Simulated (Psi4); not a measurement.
# CH2AlN (SMILES N#[C][AlH2]): CAM-B3LYP/cc-pVDZ-DK (sfX2C, sweep point 1)

Aim: the vertical singlet–triplet gap of CH2AlN at CAM-B3LYP/cc-pVDZ-DK (sfX2C, sweep point 1), from 2 runs. 

Program for the calculation: Psi4 1.11.

## Step 1: Starting point

The species is CH2AlN (5 atoms), meant as a singlet with charge 0. As SMILES, `N#[C][AlH2]`. The shape is that of a PBE0-D4/def2-TZVP optimisation.

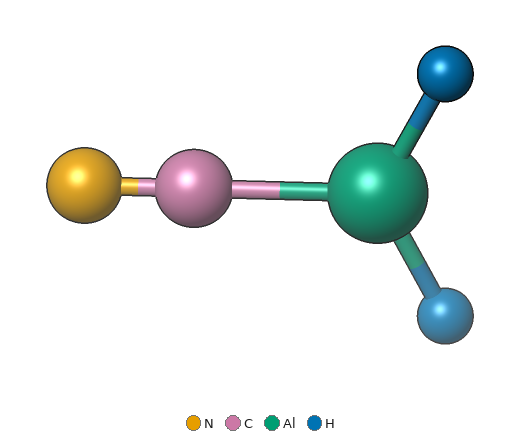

The structure, seen from a chosen angle (nitrogen amber, carbon pink, aluminium teal, hydrogen blue).

## Step 2: A single-point energy at CAM-B3LYP/cc-pVDZ-DK (sfX2C, sweep point 1)

Contents of job.dat:

```
memory 1600 mb

molecule system {
  0 1
  N      1.382300    -1.346000     1.394200
  C      0.714200    -0.698000     0.711800
  Al    -0.407200     0.390000    -0.434600
  H     -1.629700    -0.322900    -1.120200
  H     -0.009700     1.903200    -0.592600
  symmetry c1
}

set puream true
set scf_type pk
set dft_radial_points 99
set dft_spherical_points 590
set relativistic x2c

e = energy("cam-b3lyp/cc-pVDZ-DK")
print_variables()
```

Run with:

```
$ psi4 -i job.dat -o job.out -n 1
```

job.out:

```text
[...]
  Running in c1 symmetry.
[...]
  Nuclear repulsion =   69.014155576228063
[...]
  Multiplicity = 1
[...]
  Nalpha       = 14
  Nbeta        = 14
[...]
    Number of basis functions: 56
[...]
    WARNING: The X2C and Dirac Hamiltonians have substatially different eigenvalues!
             This is probably caused by the recontraction of the basis set.
[...]
   @RKS iter   1:  -336.82727776305416   -8.99954e-01   6.65236e-03 DIIS/ADIIS
[...]
   @RKS iter   7:  -336.90584667875845   -7.42857e-08   5.67594e-07 DIIS
[...]
    Orbital Energies [Eh]
    ---------------------
    Doubly Occupied:
       1A    -56.283434     2A    -14.419154     3A    -10.276497
       4A     -4.276365     5A     -2.816099     6A     -2.809201
       7A     -2.807099     8A     -0.984677     9A     -0.587911
      10A     -0.468139    11A     -0.419990    12A     -0.414908
      13A     -0.411666    14A     -0.385775
[...]
  @RKS Final Energy:  -336.90584667875845
   => Energetics <=
    Nuclear Repulsion Energy =             69.0141555762280632
    One-Electron Energy =                -600.8334787592557404
    Two-Electron Energy =                 218.5592409247235821
    DFT Exchange-Correlation Energy =     -23.6457644204543200
    Empirical Dispersion Energy =           0.0000000000000000
    VV10 Nonlocal Energy =                  0.0000000000000000
    Total Energy =                       -336.9058466787584507
[...]
 Multipole Moments:
 ------------------------------------------------------------------------------------
     Multipole            Electronic (a.u.)      Nuclear  (a.u.)        Total (a.u.)
 ------------------------------------------------------------------------------------
 L = 1.  Multiply by 2.5417464519 to convert [e a0] to [Debye]
 Dipole X            :          0.6926540           -1.4258200           -0.7331661
 Dipole Y            :         -0.6718444            1.3831863            0.7113419
 Dipole Z            :          0.7085453           -1.4576532           -0.7491078
 Magnitude           :                                                    1.2667685
[...]
```

It took 9.9 s on 1 thread of AMD EPYC 7B13 (Zen 3), shared host; peak memory 0.74 GiB.

## Step 3: The triplet at the same level

Contents of calc.dat:

```
memory 1600 mb

molecule mol {
  0 3
  N      1.382300    -1.346000     1.394200
  C      0.714200    -0.698000     0.711800
  Al    -0.407200     0.390000    -0.434600
  H     -1.629700    -0.322900    -1.120200
  H     -0.009700     1.903200    -0.592600
  symmetry c1
}

set {
  basis                cc-pVDZ-DK
  reference            uks
  puream               true
  scf_type             pk
  dft_radial_points    99
  dft_spherical_points 590
  maxiter              100
  relativistic         x2c
}

result, w = energy("cam-b3lyp", return_wfn=True)
print_variables()
```

Run with:

```
$ psi4 -i calc.dat -o calc.out -n 1
```

calc.out:

```text
[...]
  Running in c1 symmetry.
[...]
  Nuclear repulsion =   69.014155576228063
[...]
  Multiplicity = 3
[...]
  Nalpha       = 15
  Nbeta        = 13
[...]
    Number of basis functions: 56
[...]
    WARNING: The X2C and Dirac Hamiltonians have substatially different eigenvalues!
             This is probably caused by the recontraction of the basis set.
[...]
   @UKS iter   1:  -336.43944185912119   -5.12119e-01   1.05775e-02 DIIS/ADIIS
[...]
   @UKS iter  13:  -336.71647159820128   -2.88352e-08   5.84187e-07 DIIS
[...]
   @S^2 Observed:                2.025004216E+00
[...]
    Orbital Energies [Eh]
    ---------------------
    Alpha Occupied:
       1A    -56.274169     2A    -14.423878     3A    -10.286970
       4A     -4.271281     5A     -2.808437     6A     -2.807064
       7A     -2.803918     8A     -0.997570     9A     -0.610207
      10A     -0.515839    11A     -0.493763    12A     -0.427413
      13A     -0.421575    14A     -0.420721    15A     -0.205855
    Alpha Virtual:
      16A      0.017675    17A      0.035730    18A      0.058389
      19A      0.085198    20A      0.146677    21A      0.147231
      22A      0.223298    23A      0.236456    24A      0.247077
      25A      0.253927    26A      0.380796    27A      0.384337
[...]
  @UKS Final Energy:  -336.71647159820128
   => Energetics <=
    Nuclear Repulsion Energy =             69.0141555762280632
    One-Electron Energy =                -600.5593611502379190
    Two-Electron Energy =                 218.4167955828006598
    DFT Exchange-Correlation Energy =     -23.5880616069920706
    Empirical Dispersion Energy =           0.0000000000000000
    VV10 Nonlocal Energy =                  0.0000000000000000
    Total Energy =                       -336.7164715982012808
  UHF NO Occupations:
  HONO-2 :   13  A 1.9940001
  HONO-1 :   14  A 1.0000000
[...]
 Multipole Moments:
 ------------------------------------------------------------------------------------
     Multipole            Electronic (a.u.)      Nuclear  (a.u.)        Total (a.u.)
 ------------------------------------------------------------------------------------
 L = 1.  Multiply by 2.5417464519 to convert [e a0] to [Debye]
 Dipole X            :          0.4735330           -1.4258200           -0.9522870
 Dipole Y            :         -0.4596992            1.3831863            0.9234871
 Dipole Z            :          0.4843353           -1.4576532           -0.9733179
 Magnitude           :                                                    1.6453045
[...]
```

It took 20 s on 1 thread of AMD EPYC 7B13 (Zen 3), shared host; peak memory 0.74 GiB.

## Step 4: What came out

At CAM-B3LYP/cc-pVDZ-DK (sfX2C, sweep point 1):

```
                                        quantity          value
                           singlet: total energy  -336.90585 Eh
                          singlet: dipole moment         3.22 D
                            singlet: HOMO energy      -10.50 eV
                            singlet: LUMO energy       -1.52 eV
                          singlet: HOMO–LUMO gap        8.97 eV
                           triplet: total energy  -336.71647 Eh
                          triplet: dipole moment         4.18 D
     triplet: HOMO energy (highest over α and β)       -5.60 eV
                                   triplet: ⟨S²⟩          2.025
vertical energy of the triplet above the singlet       5.153 eV
```

At this shape the triplet lies 5.15 eV (497 kJ/mol) above the singlet.
